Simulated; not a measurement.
## Single-point calculation of Ga3O2

The run: single-point calculation of Ga3O2 (P-3m1, 5 atoms in the cell). Method and program: DFT, PBE, plane waves, PAW.

The structure was built on a prototype by a generator; it need not be a known phase.

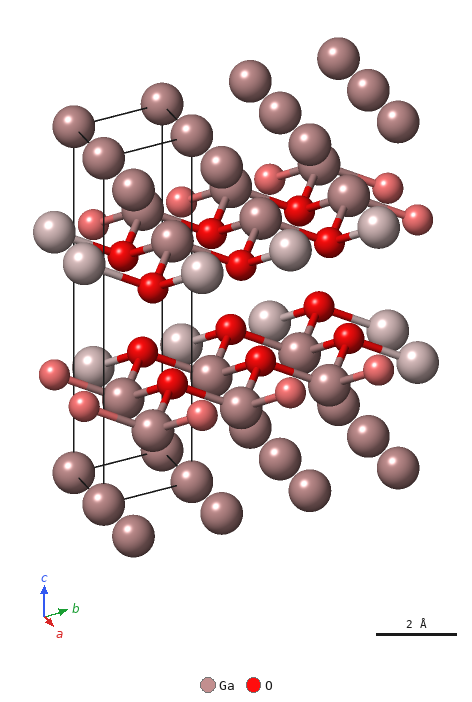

**Figure 1.** The input geometry (ball-and-stick view of the cell of the calculation, repeated 2 × 3 × 1, seen slightly off an axis; neighbours outside the cell are drawn fainter).

Input file:
```yaml
crystal:
  lattice:
    - [3.0881989308, 0.0, 0.0]
    - [-1.5440994654, 2.674458726, 0.0]
    - [0.0, 0.0, 9.0325351254]
  atoms:
    - { symbol: Ga, position: [0.0, 0.0, 0.0] }
    - { symbol: Ga, position: [0.3333333333, 0.6666666667, 0.7474885879] }
    - { symbol: Ga, position: [0.6666666667, 0.3333333333, 0.2525114121] }
    - { symbol: O, position: [0.3333333333, 0.6666666667, 0.3353765027] }
    - { symbol: O, position: [0.6666666667, 0.3333333333, 0.6646234973] }
basis:
  ecutwfc: "400 K"
kpoints:
  mp_grid: { grid: [12, 12, 4] }
hamiltonian:
  xc: pbe
scf:
  occupations: { method: gaussian, width: 0.1 }
  max_iter: 50
output:
  forces: true
  eigenvalues: true
  stress: true
```

Command:
```bash
dft run input.yaml --threads 1 --pin off --max-ram 2560MiB --backend cpu --events-out ev --progress --plain --runs-dir out
```

Output:
```
Error: inconsistent input (basis.ecutwfc, kpoints): the smallest per-k basis holds n_pw = 0 plane waves (k-point 1, counted from 0 among those solved) but the deck needs at least 27 band(s) per channel, and no run solves more bands than the smallest per-k basis has plane waves; raise basis.ecutwfc until the smallest per-k basis, which caps the automatic band count, holds at least 27 plane waves
```

Outcome:

| quantity | value |
| --- | --- |
| outcome | refused by the program |
| space group (tolerance 0.01 Å) | P-3m1 (164) |
| hardware | 1 thread of Arm Neoverse V1, 24 GiB of memory available, shared host |

This input holds a deliberate fault: a cutoff in the wrong unit (`basis.ecutwfc`). The program refused the input: “inconsistent input (basis.ecutwfc, kpoints): the smallest per-k basis holds n_pw = 0 plane waves (k-point 1, counted from 0 among those solved) but the deck needs at least 27 band(s) per channel, and no run solves more bands than the smallest per-k basis has plane waves …”

Time and hardware: the run behind this (5 atoms in its input) lasted 0.06 s of wall time on one thread of Arm Neoverse V1. The machine was shared with other jobs. The program was a development build.
